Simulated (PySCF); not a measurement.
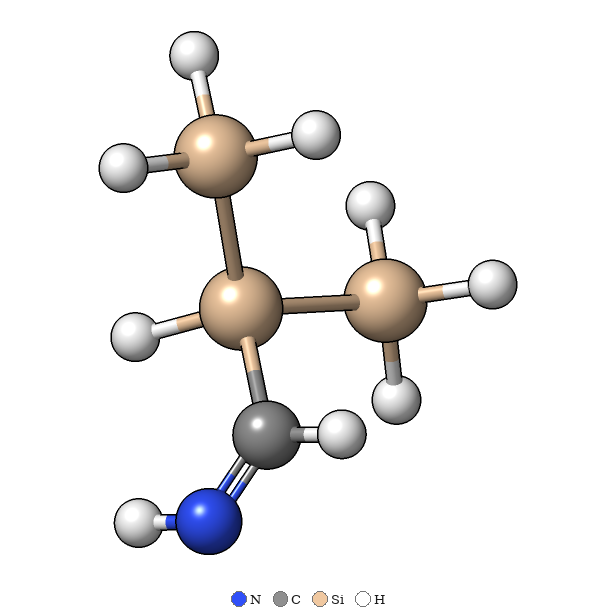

Figure drawn from computed geometries.

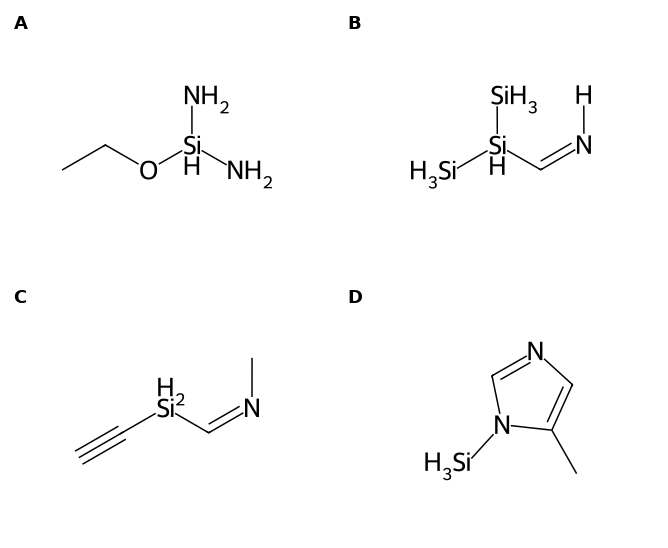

The first picture shows one of the molecules drawn in the second. Which?

Answer. B, `[H]/N=C\[SiH]([SiH3])[SiH3]`.

Time and hardware: 4 timed runs behind this (inputs of 13 to 16 atoms) took 21 to 40 s of wall time each, on one thread of Arm Neoverse V1 or Arm Neoverse V2. The hosts were shared with other jobs.
